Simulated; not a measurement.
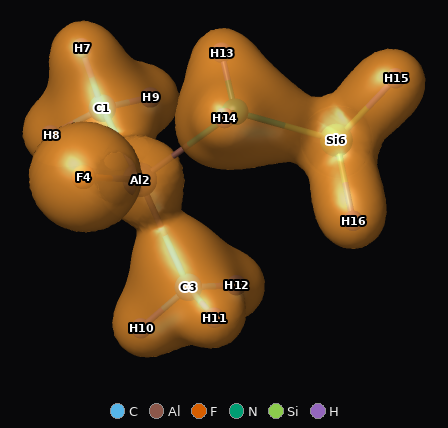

C2H11AlFNSi (SMILES [CH3][Al-]([CH3])([F])[NH2+][SiH3]). Isosurface of the total electron density at 0.4 e/Å³ (orange), seen at a tilt.

Geometry: PBE0-D4/def2-TZVP.

Computed with RKS PBE0-D4/def2-TZVPP.

Input

```
crystal:
  periodic: [false, false, false]
  atoms:
    - {symbol: C, position_ang: [-0.577299, -0.615572, 2.158375]}
    - {symbol: Al, position_ang: [0.750689, -0.341202, 0.737911]}
    - {symbol: C, position_ang: [0.905062, -1.624920, -0.742180]}
    - {symbol: F, position_ang: [2.213656, 0.344001, 1.225774]}
    - {symbol: N, position_ang: [0.073382, 1.409589, -0.146890]}
    - {symbol: Si, position_ang: [-0.858953, 1.233793, -1.656200]}
    - {symbol: H, position_ang: [-0.614931, 0.215735, 2.871217]}
    - {symbol: H, position_ang: [-0.354157, -1.513915, 2.743559]}
    - {symbol: H, position_ang: [-1.589094, -0.752724, 1.759062]}
    - {symbol: H, position_ang: [1.311600, -2.569247, -0.362611]}
    - {symbol: H, position_ang: [1.583646, -1.293226, -1.534583]}
    - {symbol: H, position_ang: [-0.053885, -1.874369, -1.209954]}
    - {symbol: H, position_ang: [-0.449456, 1.885098, 0.583893]}
    - {symbol: H, position_ang: [0.939282, 1.930533, -0.268479]}
    - {symbol: H, position_ang: [-1.446398, 2.542351, -2.039602]}
    - {symbol: H, position_ang: [0.082442, 0.767067, -2.693388]}
    - {symbol: H, position_ang: [-1.934687, 0.256706, -1.385805]}
basis:
  gaussian: {orbitals: def2-TZVPP}
hamiltonian: {xc: pbe0, dispersion: d4}
output: {orbitals: {seedname: orbitals}}
```

Run with:

```sh
dft run in.yaml --threads 4 --pin off --events-out ev --progress --plain --max-ram 11315MiB
```

> What does this surface tell about the bonding?

At this value the surface falls into two separate pieces. It bridges the sampled Al–F (1.69 Å), Si–N (1.78 Å) and C–Al (1.96 Å) contacts, where the density stays above the isovalue. It is pinched off along the sampled Al–N (2.08 Å) contacts. On the grid the lowest density along these lines, outside the cores, is 0.71 e/Å³ (Al–F, 1.69 Å), 0.84 e/Å³ (Si–N, 1.78 Å), 0.61 e/Å³ (C–Al, 1.96 Å) and 0.34 e/Å³ (Al–N, 2.08 Å).

Timing: the PBE0-D4/def2-TZVPP single point behind this (17 atoms in its input) took 2.5 s of wall time on 4 threads of AMD EPYC 9R45. The host was shared, so the time is rough. The program was a development build.
